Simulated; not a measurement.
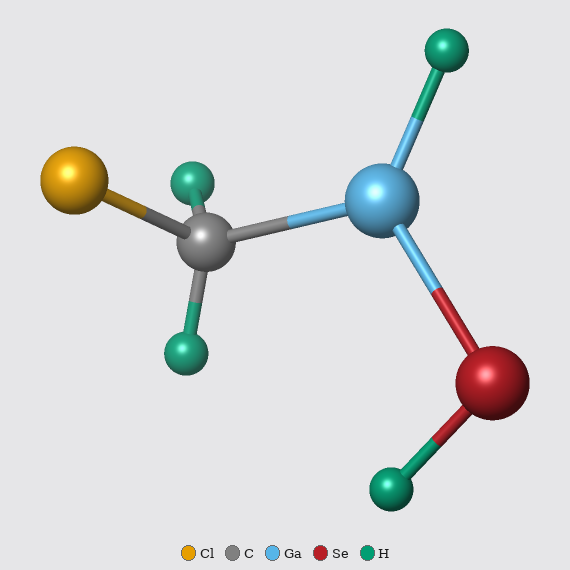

Computed geometry: PBE0-D4/def2-TZVP optimisation. No frequency run is at hand to confirm it as a minimum.

Draw it as a skeletal formula.

SMILES: Cl[CH2][GaH][SeH]

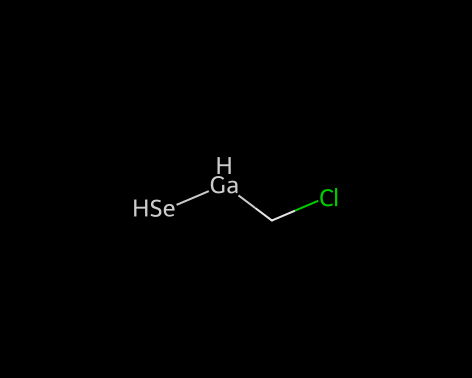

Cost: the PBE0-D4/def2-TZVP relaxation behind this (8 atoms in its input) took 25 s (wall time) on 4 threads of Intel Xeon 6975P-C. The host was shared with other jobs. The program was a development build.
